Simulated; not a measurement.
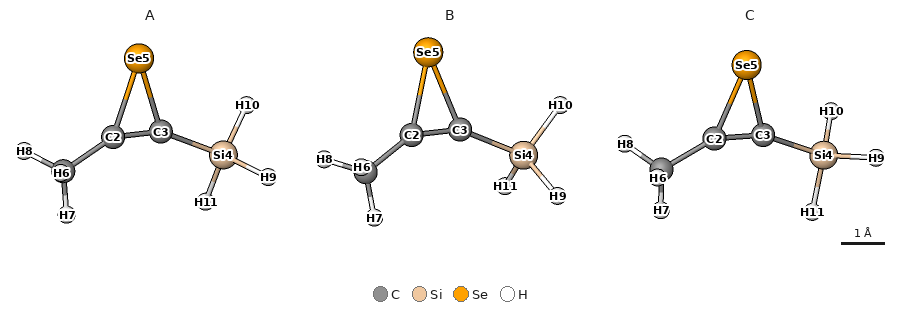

3 geometries from one relaxation of C$_{3}$H$_{6}$SeSi, in shuffled order. The picture is a ball-and-stick view, seen at a tilt.

The start comes from PBE-D4/def2-SVP.

Computed with RKS PBE0-D4/def2-TZVP. Set-up: force threshold 0.005 eV/Å; at most 150 steps.

Put them in the order of the run, from the start to the converged end.

B, A, C. They are steps 0, 11, 19, at +0.123 eV, +0.037 eV relative to the last. The energy falls by 0.123 eV in 16 accepted moves (19 points after the start). Largest force component: 1.1 eV/Å at the start, 0.0049 eV/Å at the end. The line search rejected the trial steps at points 6, 7, 14 of the run, counted from 0. An H atom moves most after the best rigid fit: 0.99 Å. Largest moves by element: H 0.99 Å, Se 0.81 Å, C 0.20 Å, Si 0.01 Å. Among the contacts that change: C–Se 2.065 → 2.038 Å, C–C 1.305 → 1.279 Å, C–Si 1.854 → 1.830 Å, H–Si 1.505 → 1.483 Å. Among the angles between lasting bonds that change: Si–C–Se 137.3° → 132.8°, C–C–Si 155.3° → 159.2°. Among other motions, torsion angles change about C–Si by about 60°. The run took 62 s on 4 threads of Intel Xeon Platinum 8488C (shared host).
